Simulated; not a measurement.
# SrLuNb3: from a guess to a relaxed structure, part 2 of 3

Aim: relax a trial structure of SrLuNb3 and see where it ends.

DFT PBE, scalar-relativistic, plane waves, PAW.

## Step 3: Rough relaxation on the coarse mesh

Input file input.yaml:

```yaml
crystal:
  lattice:
    - [4.39277784, 0.0, 0.0]
    - [0.0, 4.39277784, 0.0]
    - [0.0, 0.0, 4.39277784]
  atoms:
    - { symbol: Sr, position: [0.0, 0.0, 0.0] }
    - { symbol: Lu, position: [0.5, 0.5, 0.5] }
    - { symbol: Nb, position: [0.5, 0.5, 0.0] }
    - { symbol: Nb, position: [0.0, 0.5, 0.5] }
    - { symbol: Nb, position: [0.5, 0.0, 0.5] }
basis:
  ecutwfc: 420
kpoints:
  mp_grid: { grid: [4, 4, 4] }
hamiltonian:
  xc: pbe
scf:
  occupations: { method: gaussian, width: 0.1 }
  lower_state_search: "off"
output:
  forces: true
  stress: true
  eigenvalues: true
relax:
  adjacent_minimum: "off"
  f_tol: 0.04
  max_steps: 70
  cell: { stress_tol: 0.4 }
```

The run is started by

```sh
dft run input.yaml --threads 1 --pin off --max-ram 2048MiB --backend cpu --events-out ev --progress --plain --runs-dir out
```

The log of the run:

```text
Warning: RAYON_NUM_THREADS=1 ignored (pool sized by the plan → 1); use --threads N
Engine: dft, aarch64-unknown-linux-gnu
Pseudopotentials: kind: paw
Pseudopotential: Sr, paw, valence charge 10, recommended cutoff 420 eV (normal), Sr.paw
Pseudopotential: Lu, paw, valence charge 25, recommended cutoff 420 eV (normal), Lu.paw
Pseudopotential: Nb, paw, valence charge 13, recommended cutoff 420 eV (normal), Nb.paw
Functional definition: PBE
  parameter kappa = 0.804
  parameter beta = 0.06672455060314922
  exchange = pbe_x(kappa = kappa, mu = beta*pi^2/3)
  correlation = pbe_c(beta = beta)
Crystal: 5 atoms, lattice volume = 84.765 Å³
Basis set: ecut = 420 eV, 1647 PW (Γ), exchange–correlation on 60×60×60 points (8 copies of the dense FFT grid, shifted against one another)
Bands: 45, of which v1, the nominal top of the filled ones, is band 37 counted from 1 (36 counted from 0)
Symmetry: 48 space group operations
Space group: Pm-3m (ITA 221), of the structure as read, at distance tolerance 4.4e-5 Å
k-points: 10 of 64
Non-local potential: Sr, projectors of the file, l = 0: 3, l = 1: 2, l = 2: 2
Non-local potential: Lu, projectors of the file, l = 0: 3, l = 1: 2, l = 2: 2, l = 3: 3
Non-local potential: Nb, projectors of the file, l = 0: 3, l = 1: 2, l = 2: 2, l = 3: 1
PAW form: soft (Blöchl's): semilocal exchange-correlation on the pseudo side does not see the compensation charge
PAW one-centre angular grid: Sr, 110 points (default); XC on 64 Gauss nodes
PAW one-centre angular grid: Lu, 590 points (default); XC on 64 Gauss nodes
PAW one-centre angular grid: Nb, 590 points (default); XC on 64 Gauss nodes
Initial density: superposition of atomic densities (neutral atoms: chi_scale 0, normalization atom), corrected by the library's trained network
Initial wavefunctions: pseudopotential atomic-orbital guess
Functional: x = pbe(κ = 0.804, μ = 0.2195149727645171), c = pbe(β = 0.06672455060314922)
SCF iter   1: F=—  HF=-31917.743419 eV  |F-HF|=—  |Δ(HF+E_count)|=         —  Δρ=2.99e-2  dr2=1.95e0  ethr=1.77e-3  ⟨swp⟩=9.9  Hψ=2619  notcnv=0
preconditioner: auto → Kerker (q_TF=auto, 2.667 Å⁻¹)  [metal: Δε(μ)=0.068 eV  Ē_g=14.779 eV  σ=0.100 eV  W_gap=0.35  n_scr=26 (ndim 8)  ℏωp=31.1 eV  f_vac=0.000  D(μ)=5.08/eV (n_scr^D=56)]
SCF iter   2: F=—  HF=-31917.477026 eV  |F-HF|=—  |Δ(HF+E_count)|=   2.66e-1  Δρ=1.53e-2  dr2=5.17e-1  ethr=1.77e-3  ⟨swp⟩=3.1  Hψ=688  notcnv=0  defer=17
SCF iter   3: F=—  HF=-31917.425804 eV  |F-HF|=—  |Δ(HF+E_count)|=   5.12e-2  Δρ=1.06e-2  dr2=8.19e-2  ethr=6.98e-4  ⟨swp⟩=3.5  Hψ=852  notcnv=0  defer=17
SCF iter   4: F=—  HF=-31917.369403 eV  |F-HF|=—  |Δ(HF+E_count)|=   5.64e-2  Δρ=4.12e-3  dr2=1.21e-2  ethr=1.11e-4  ⟨swp⟩=2.9  Hψ=999  notcnv=0  defer=20
SCF iter   5: F=—  HF=-31917.368427 eV  |F-HF|=—  |Δ(HF+E_count)|=   9.75e-4  Δρ=2.09e-3  dr2=6.23e-3  ethr=1.64e-5  ⟨swp⟩=2.9  Hψ=973  notcnv=0  defer=20
SCF iter   6: F=—  HF=-31917.367032 eV  |F-HF|=—  |Δ(HF+E_count)|=   1.40e-3  Δρ=3.98e-4  dr2=2.50e-4  ethr=8.42e-6  ⟨swp⟩=2.4  Hψ=798  notcnv=0  defer=20
SCF iter   7: F=—  HF=-31917.367011 eV  |F-HF|=—  |Δ(HF+E_count)|=   2.05e-5  Δρ=2.42e-4  dr2=8.04e-5  ethr=3.38e-7  ⟨swp⟩=2.4  Hψ=830  notcnv=0  defer=20
SCF iter   8: F=—  HF=-31917.366963 eV  |F-HF|=—  |Δ(HF+E_count)|=   4.82e-5  Δρ=4.04e-5  dr2=1.07e-6  ethr=1.09e-7  ⟨swp⟩=2.5  Hψ=890  notcnv=0  defer=21
SCF iter   9: F=—  HF=-31917.367228 eV  |F-HF|=—  |Δ(HF+E_count)|=   2.64e-4  Δρ=1.15e-5  dr2=5.87e-8  ethr=1.35e-10  ⟨swp⟩=13.6  Hψ=3572  notcnv=0
SCF iter  10: F=-31917.367228 eV  HF=-31917.367228 eV  |F-HF|=2.04e-9  |Δ(HF+E_count)|=   2.07e-8  Δρ=2.38e-6  dr2=2.65e-9  ethr=7.94e-11  ⟨swp⟩=5.8  Hψ=1939  notcnv=0
SCF 1 converged in 10 iterations: F = -31917.367228 eV  dr2 = 2.65e-9
relax step   1: F+E_penalty+E_count = -31917.36722754 eV  Δ(F+E_penalty+E_count) = +0.000e0 eV  max|allowed force component| = 5.096e-29 eV/Å  Δτ_max = 0.0000 Å  P = +73.515 GPa  Ω = 84.765 Å³  (10 SCF iters, dr2 threshold 1.00e-7 eV, accepted)
Crystal: 5 atoms, lattice volume = 97.776 Å³
Basis set: ecut = 420 eV, 1935 PW (Γ), exchange–correlation on 60×60×60 points (8 copies of the dense FFT grid, shifted against one another)
Initial density: handed on by an earlier stage of this run
Initial wavefunctions: those handed on with the density
iter 1 solved again at ethr=1.37e-4 eV; its pass at ethr=3.10e-3 eV (dr2=1.01e-1 eV) is discarded
SCF iter   1: F=—  HF=-31921.827944 eV  |F-HF|=—  |Δ(HF+E_count)|=         —  Δρ=1.04e-2  dr2=9.41e-2  ethr=1.37e-4  ⟨swp⟩=3.0  Hψ=3430  notcnv=0
preconditioner: auto → Kerker (q_TF=auto, 2.604 Å⁻¹)  [metal: Δε(μ)=0.062 eV  Ē_g=6.572 eV  σ=0.100 eV  W_gap=0.33  n_scr=26 (ndim 8)  ℏωp=23.8 eV  f_vac=0.000  D(μ)=9.95/eV (n_scr^D=122)]
SCF iter   2: F=—  HF=-31921.809771 eV  |F-HF|=—  |Δ(HF+E_count)|=   1.82e-2  Δρ=4.67e-3  dr2=2.32e-2  ethr=1.27e-4  ⟨swp⟩=2.9  Hψ=908  notcnv=0
SCF iter   3: F=—  HF=-31921.805891 eV  |F-HF|=—  |Δ(HF+E_count)|=   3.88e-3  Δρ=2.08e-3  dr2=2.42e-3  ethr=3.13e-5  ⟨swp⟩=2.5  Hψ=908  notcnv=0  defer=2
SCF iter   4: F=—  HF=-31921.804925 eV  |F-HF|=—  |Δ(HF+E_count)|=   9.66e-4  Δρ=8.20e-4  dr2=5.02e-4  ethr=3.27e-6  ⟨swp⟩=3.0  Hψ=1055  notcnv=0  defer=2
SCF iter   5: F=—  HF=-31921.804913 eV  |F-HF|=—  |Δ(HF+E_count)|=   1.15e-5  Δρ=2.21e-4  dr2=3.47e-5  ethr=6.78e-7  ⟨swp⟩=2.7  Hψ=913  notcnv=0  defer=2
SCF iter   6: F=—  HF=-31921.805256 eV  |F-HF|=—  |Δ(HF+E_count)|=   3.43e-4  Δρ=4.85e-5  dr2=3.40e-6  ethr=4.68e-8  ⟨swp⟩=3.0  Hψ=1046  notcnv=0  defer=2
SCF iter   7: F=—  HF=-31921.805256 eV  |F-HF|=—  |Δ(HF+E_count)|=   2.16e-7  Δρ=2.70e-5  dr2=7.37e-7  ethr=6.76e-10  ⟨swp⟩=14.5  Hψ=3164  notcnv=0
SCF iter   8: F=-31921.805255 eV  HF=-31921.805255 eV  |F-HF|=1.12e-7  |Δ(HF+E_count)|=   1.69e-7  Δρ=5.23e-6  dr2=2.89e-8  ethr=6.76e-10  ⟨swp⟩=7.4  Hψ=2159  notcnv=0
SCF 2 converged in 8 iterations: F = -31921.805255 eV  dr2 = 2.89e-8
relax step   2: F+E_penalty+E_count = -31921.80525530 eV  Δ(F+E_penalty+E_count) = -4.438e0 eV  max|allowed force component| = 2.161e-29 eV/Å  Δτ_max = 0.0000 Å  P = +39.452 GPa  Ω = 97.776 Å³  energy of the carried Pulay correction = -7.946e-3 eV  (8 SCF iters, dr2 threshold 5.00e-7 eV, accepted)
Crystal: 5 atoms, lattice volume = 112.055 Å³
Basis set: ecut = 420 eV, 2109 PW (Γ), exchange–correlation on 60×60×60 points (8 copies of the dense FFT grid, shifted against one another)
iter 1 solved again at ethr=5.43e-4 eV; its pass at ethr=3.10e-3 eV (dr2=4.02e-1 eV) is discarded
SCF iter   1: F=—  HF=-31924.326811 eV  |F-HF|=—  |Δ(HF+E_count)|=         —  Δρ=1.34e-2  dr2=4.05e-1  ethr=5.43e-4  ⟨swp⟩=2.0  Hψ=3328  notcnv=0
preconditioner: auto → Kerker (q_TF=auto, 2.546 Å⁻¹)  [metal: Δε(μ)=0.035 eV  Ē_g=6.005 eV  σ=0.100 eV  W_gap=0.19  n_scr=26 (ndim 8)  ℏωp=22.2 eV  f_vac=0.000  D(μ)=13.07/eV (n_scr^D=178)]
SCF iter   2: F=—  HF=-31924.273594 eV  |F-HF|=—  |Δ(HF+E_count)|=   5.32e-2  Δρ=6.12e-3  dr2=1.05e-1  ethr=5.43e-4  ⟨swp⟩=2.8  Hψ=660  notcnv=0
SCF iter   3: F=—  HF=-31924.260013 eV  |F-HF|=—  |Δ(HF+E_count)|=   1.36e-2  Δρ=2.17e-3  dr2=3.96e-3  ethr=1.42e-4  ⟨swp⟩=2.9  Hψ=1003  notcnv=0  defer=7
SCF iter   4: F=—  HF=-31924.258628 eV  |F-HF|=—  |Δ(HF+E_count)|=   1.39e-3  Δρ=1.58e-3  dr2=3.29e-3  ethr=5.35e-6  ⟨swp⟩=3.0  Hψ=1129  notcnv=0  defer=7
SCF iter   5: F=—  HF=-31924.258163 eV  |F-HF|=—  |Δ(HF+E_count)|=   4.65e-4  Δρ=4.74e-4  dr2=2.32e-4  ethr=4.45e-6  ⟨swp⟩=3.3  Hψ=874  notcnv=0  defer=7
SCF iter   6: F=—  HF=-31924.258041 eV  |F-HF|=—  |Δ(HF+E_count)|=   1.22e-4  Δρ=1.44e-4  dr2=2.55e-5  ethr=3.13e-7  ⟨swp⟩=3.0  Hψ=984  notcnv=0  defer=7
SCF iter   7: F=—  HF=-31924.258051 eV  |F-HF|=—  |Δ(HF+E_count)|=   1.04e-5  Δρ=1.02e-4  dr2=9.77e-6  ethr=3.44e-8  ⟨swp⟩=3.0  Hψ=1123  notcnv=0  defer=7
SCF iter   8: F=—  HF=-31924.258049 eV  |F-HF|=—  |Δ(HF+E_count)|=   2.55e-6  Δρ=2.14e-5  dr2=7.12e-7  ethr=1.32e-8  ⟨swp⟩=2.4  Hψ=808  notcnv=0  defer=7
SCF iter   9: F=-31924.258048 eV  HF=-31924.258048 eV  |F-HF|=2.62e-7  |Δ(HF+E_count)|=   3.92e-7  Δρ=1.45e-5  dr2=1.78e-7  ethr=6.76e-10  ⟨swp⟩=13.0  Hψ=2814  notcnv=0
SCF 3 converged in 9 iterations: F = -31924.258048 eV  dr2 = 1.78e-7
relax step   3: F+E_penalty+E_count = -31924.25804803 eV  Δ(F+E_penalty+E_count) = -2.453e0 eV  max|allowed force component| = 2.361e-29 eV/Å  Δτ_max = 0.0000 Å  P = +17.464 GPa  Ω = 112.055 Å³  energy of the carried Pulay correction = -1.547e-2 eV  (9 SCF iters, dr2 threshold 5.00e-7 eV, accepted)
[... 14 lines left out ...]
relax step   4: F+E_penalty+E_count = -31925.18141339 eV  Δ(F+E_penalty+E_count) = -9.234e-1 eV  max|allowed force component| = 4.265e-29 eV/Å  Δτ_max = 0.0000 Å  P = +4.053 GPa  Ω = 126.700 Å³  energy of the carried Pulay correction = -2.215e-2 eV  (9 SCF iters, dr2 threshold 5.00e-7 eV, accepted)
[... 12 lines left out ...]
relax step   5: F+E_penalty+E_count = -31925.25445741 eV  Δ(F+E_penalty+E_count) = -7.304e-2 eV  max|allowed force component| = 1.046e-28 eV/Å  Δτ_max = 0.0000 Å  P = +0.666 GPa  Ω = 131.904 Å³  energy of the carried Pulay correction = -2.431e-2 eV  (7 SCF iters, dr2 threshold 5.00e-7 eV, accepted)
[... 11 lines left out ...]
relax step   6: F+E_penalty+E_count = -31925.25631120 eV  Δ(F+E_penalty+E_count) = -1.854e-3 eV  max|allowed force component| = 1.911e-28 eV/Å  Δτ_max = 0.0000 Å  P = -0.014 GPa  Ω = 133.049 Å³  energy of the carried Pulay correction = -2.478e-2 eV  (6 SCF iters, dr2 threshold 5.00e-7 eV, accepted)
[... 13 lines left out ...]
relax step   7: F+E_penalty+E_count = -31925.35214637 eV  Δ(F+E_penalty+E_count) = -9.584e-2 eV  max|allowed force component| = 1.077e-28 eV/Å  Δτ_max = 0.0000 Å  P = +1.054 GPa  Ω = 133.049 Å³  stress off target by 1.05e0 GPa  SCF on the basis re-selected at this cell (its energy is not comparable with the rows above)  (8 SCF iters)
[... 12 lines left out ...]
relax step   8: F+E_penalty+E_count = -31925.35870066 eV  Δ(F+E_penalty+E_count) = -6.554e-3 eV  max|allowed force component| = 1.244e-29 eV/Å  Δτ_max = 0.0000 Å  P = +0.169 GPa  Ω = 134.859 Å³  energy of the carried Pulay correction = -3.013e-4 eV  (6 SCF iters, dr2 threshold 5.00e-7 eV, accepted)
iter 1 solved again at ethr=1.45e-7 eV; its pass at ethr=3.10e-3 eV (dr2=1.07e-4 eV) is discarded
SCF iter   1: F=—  HF=-31925.359034 eV  |F-HF|=—  |Δ(HF+E_count)|=         —  Δρ=5.06e-5  dr2=2.72e-7  ethr=1.45e-7  ⟨swp⟩=4.5  Hψ=4062  notcnv=0
preconditioner: auto → Kerker (q_TF=auto, 2.469 Å⁻¹)  [metal: Δε(μ)=0.067 eV  Ē_g=5.554 eV  σ=0.100 eV  W_gap=0.35  n_scr=32 (ndim 8)  ℏωp=20.2 eV  f_vac=0.000  D(μ)=12.71/eV (n_scr^D=170)]
SCF iter   2: F=—  HF=-31925.359035 eV  |F-HF|=—  |Δ(HF+E_count)|=   1.25e-6  Δρ=2.61e-5  dr2=8.90e-8  ethr=3.67e-10  ⟨swp⟩=3.3  Hψ=1174  notcnv=0
SCF iter   3: F=—  HF=-31925.359039 eV  |F-HF|=—  |Δ(HF+E_count)|=   3.95e-6  Δρ=2.60e-6  dr2=1.02e-8  ethr=1.20e-10  ⟨swp⟩=2.1  Hψ=756  notcnv=0
iter 4 did not close the SCF: its close was put off for the readings that it lacked (scf_convergence_deferred on its scf_iter line)
SCF iter   4: F=-31925.359039 eV  HF=-31925.359039 eV  |F-HF|=5.47e-9  |Δ(HF+E_count)|=   6.48e-9  Δρ=1.45e-6  dr2=1.37e-9  ethr=1.38e-11  ⟨swp⟩=2.7  Hψ=844  notcnv=0
iter 5 did not close the SCF: its close was put off for the readings that it lacked (scf_convergence_deferred on its scf_iter line)
SCF iter   5: F=-31925.359039 eV  HF=-31925.359039 eV  |F-HF|=4.62e-10  |Δ(HF+E_count)|=   6.89e-9  Δρ=5.65e-7  dr2=3.35e-10  ethr=1.85e-12  ⟨swp⟩=3.0  Hψ=895  notcnv=0
SCF iter   6: F=-31925.359039 eV  HF=-31925.359039 eV  |F-HF|=1.24e-10  |Δ(HF+E_count)|=  1.42e-10  Δρ=1.96e-7  dr2=5.11e-11  ethr=1.00e-12  ⟨swp⟩=6.0  Hψ=2508  notcnv=0
SCF 9 converged in 6 iterations: F = -31925.359039 eV  dr2 = 5.11e-11
relax step   9: F+E_penalty+E_count = -31925.35903899 eV  Δ(F+E_penalty+E_count) = -3.383e-4 eV  max|allowed force component| = 2.924e-29 eV/Å  Δτ_max = 0.0000 Å  P = +0.168 GPa  Ω = 134.859 Å³  stress off target by 1.68e-1 GPa  SCF on the basis re-selected at this cell (its energy is not comparable with the rows above)  (6 SCF iters)
basis re-selected at this cell: Δ(F+E_penalty+E_count) = -3.383e-4 eV, ΔP = -0.001 GPa vs the last step (what re-selecting the basis moved, of the pressure what is left beyond the Pulay correction that the steps carried, after the strain that the cell walked since its last selection, with what the two solves' SCF thresholds leave and, on support functions, any second-order correction that the steps lacked; it is no measure of the basis error at this ecutwfc). This SCF's stress stands 1.68e-1 GPa from its target on what of the cell is left free (relax.cell.stress_tol is 4.00e-1 GPa) and its largest allowed force component is 2.92e-29 eV/Å (relax.f_tol is 4.00e-2 eV/Å): within both
SCF converged after 6 iterations
Free energy (F): -31925.359039 eV
Harris-Foulkes:  -31925.359039 eV  (|F-HF|=1.24e-10)
Internal energy: -31925.295479 eV  (E = F + TS)
E sigma→0 (E₀):  -31925.327259 eV
Entropy (-TS):   -0.063560 eV (-12.712 meV/atom)
Fermi energy:    11.481116 eV
--- Per-component energies (eV) ---
  E_band       = -539.960650
  E_kinetic    = 1852.506046
  E_local      = -12564.154836  (includes V_loc(G=0)·N_el)
  E_nonlocal   = 1143.051558
  E_hartree    = 5050.537970
  E_xc         = -914.862943
  E_vxc        = -1054.955164  (∫ρ·V_xc dr)
  E_paw        = -19291.870524  (= ΣΔE_a)
  E_vpaw       = -17.484751  (= ΣTr[D̂ρ^β])
  E_aug_tail   = 0.000050  (compensation charges beyond the density's cutoff)
  E_ewald      = -7200.502801
  E_smearing   = -0.063560  (= −TS)
  E_closure    = -0.000000  (closes the sum)
  Σ components = -31925.359039   (vs F -31925.359039, Δ=0.00e0)
--- Forces (eV/Å), atoms counted from 1 ---
  atom   1  Sr    -0.00000000     0.00000000    -0.00000000
  atom   2  Lu    -0.00000000     0.00000000     0.00000000
  atom   3  Nb    -0.00000000     0.00000000     0.00000000
  atom   4  Nb     0.00000000     0.00000000     0.00000000
  atom   5  Nb    -0.00000000     0.00000000    -0.00000000
  max |Σ_I F_I| component: 6.42e-29 eV/Å
--- Stress (GPa, compression-positive) ---
        0.167914      -0.000000       0.000000
       -0.000000       0.167914       0.000000
        0.000000       0.000000       0.167914
  P = ⅓ Tr σ = 0.1679 GPa (1.679 kbar)
--- Band table (eV; the first three rows and the last of 10) ---
  k-point 0: bands = ["-43.5095", "-43.3705", "-43.3705", "-42.7344", "-23.1392", "-19.6666", "-19.6666", "-19.6666", "-19.4870", "-19.4870", "-19.4870", "-19.4512", "-19.4512", "-19.4512", "-13.4542", "-13.4542", "-13.4542", "-5.1865", "-5.1865", "-5.1865", "6.8966", "8.0062", "8.0062", "8.0062", "8.0134", "8.0134", "8.0134", "8.0375", "8.9667", "8.9667", "8.9667", "9.7475", "9.7475", "9.9097", "10.4358", "10.4358", "12.0214", "12.0214", "12.0214", "13.6886", "13.6886", "13.6886", "13.7754", "13.8953", "13.8953"]
  k-point 1: bands = ["-43.4905", "-43.3732", "-43.3705", "-42.7536", "-23.1393", "-19.6546", "-19.6546", "-19.5772", "-19.4902", "-19.4902", "-19.4875", "-19.4592", "-19.4592", "-19.4381", "-13.6488", "-13.4584", "-13.4584", "-5.2004", "-5.1879", "-5.1879", "7.3758", "7.9524", "7.9756", "7.9756", "8.0082", "8.0096", "8.0096", "8.0335", "9.0668", "9.3529", "9.3529", "9.6399", "10.0534", "10.2163", "10.5157", "11.1256", "11.8006", "12.1399", "12.1399", "12.4260", "12.4260", "12.5896", "13.3062", "13.8963", "14.5964"]
  k-point 2: bands = ["-43.4693", "-43.3773", "-43.3705", "-42.7737", "-23.1395", "-19.6408", "-19.6408", "-19.5115", "-19.4964", "-19.4964", "-19.4880", "-19.4659", "-19.4659", "-19.3954", "-13.8470", "-13.4626", "-13.4626", "-5.2142", "-5.1893", "-5.1893", "7.9149", "7.9528", "7.9528", "8.0037", "8.0093", "8.0093", "8.0299", "8.1857", "9.0778", "9.1803", "9.9399", "9.9399", "10.2953", "10.4423", "10.8706", "11.4398", "11.4398", "11.5581", "11.5724", "12.3841", "12.3841", "12.5472", "12.9627", "13.8973", "14.5055"]
  k-point 9: bands = ["-43.3773", "-43.3773", "-43.3773", "-42.8708", "-23.1382", "-19.5470", "-19.5470", "-19.5470", "-19.4473", "-19.4473", "-19.4473", "-19.4448", "-19.3703", "-19.3703", "-13.8670", "-13.8670", "-13.8670", "-5.2009", "-5.2009", "-5.2009", "7.8729", "7.8729", "7.8729", "7.9406", "7.9406", "7.9406", "8.0032", "9.6918", "9.6918", "9.6918", "9.9724", "11.5345", "11.5345", "11.5345", "11.5637", "11.5637", "11.5637", "11.9717", "12.5626", "12.5626", "12.6178", "12.6178", "12.6178", "13.7113", "13.7113"]
--- Relaxed structure (7 steps of the walk, 7 accepted, 2 SCFs on fresh bases) ---
  F+E_penalty+E_count = -31925.35903899 eV   max|allowed force component| = 2.924e-29 eV/Å   (the final SCF, on the basis selected at the relaxed cell)
  cell:  # Å, volume = 134.8594 Å³
    - [5.128145721309031, -6.829026594473073e-33, -7.061743129419862e-34]
    - [-3.747538683453496e-33, 5.128145721309031, 0.0]
    - [-1.9259299443872337e-34, 0.0, 5.128145721309031]
  atoms:
    - { symbol: Sr, position: [9.45366825702684e-36, -3.102698488842027e-36, -2.854368432212308e-38] }
    - { symbol: Lu, position: [0.5, 0.5, 0.5] }
    - { symbol: Nb, position: [0.5, 0.5, -2.8543684361997356e-38] }
    - { symbol: Nb, position: [-3.3909897009228276e-36, 0.5, 0.5] }
    - { symbol: Nb, position: [0.5, 7.506988985328393e-37, 0.5] }
```

It took 40 s on 1 thread of Arm Neoverse V1, shared host; peak memory 0.42 GiB.

The steps of the relaxation:

| step | energy from step 1 (eV/cell) | largest force component (eV/Å) | pressure (GPa) | volume (Å³) |
| --- | --- | --- | --- | --- |
| 1 | 0.0000 | 0.0000 | 73.51 | 84.77 |
| 2 | -4.4380 | 0.0000 | 39.45 | 97.78 |
| 3 | -6.8908 | 0.0000 | 17.46 | 112.06 |
| 4 | -7.8142 | 0.0000 | 4.05 | 126.70 |
| 5 | -7.8872 | 0.0000 | 0.67 | 131.90 |
| 6 | -7.8891 | 0.0000 | -0.01 | 133.05 |
| 7 | -7.9849 | 0.0000 | 1.05 | 133.05 |
| 8 | -7.9915 | 0.0000 | 0.17 | 134.86 |
| 9 | -7.9918 | 0.0000 | 0.17 | 134.86 |

Step 1 is the start. Steps 7, 9 each repeat the geometry before them on a plane-wave basis chosen anew, so the energy can jump there without any move.

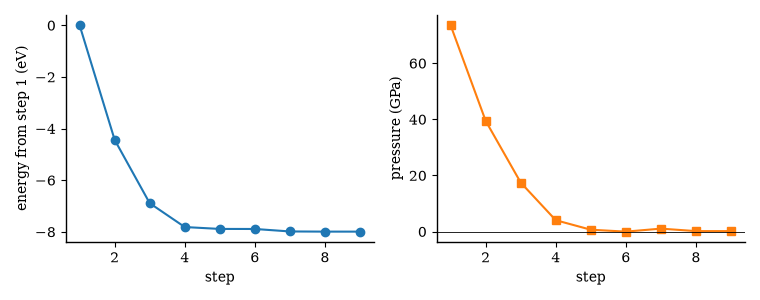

Energy and pressure along the relaxation.

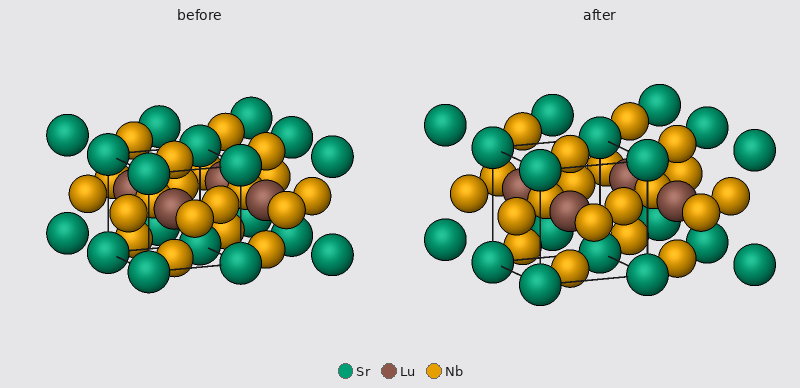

Before and after, at one scale.

|  | before | after | change |
| --- | --- | --- | --- |
| a (Å) | 4.393 | 5.128 | +16.7 % |
| b (Å) | 4.393 | 5.128 | +16.7 % |
| c (Å) | 4.393 | 5.128 | +16.7 % |
| volume (Å³/atom) | 16.95 | 26.97 | +59.1 % |
| shortest distance (Å) | 2.196 | 2.564 | +16.7 % |
| space group (0.01 Å) | Pm-3m | Pm-3m | same |

The run keeps the 48 symmetry operations of the start, so it could not have lowered the symmetry.

(Continued in part 3 of 3.)
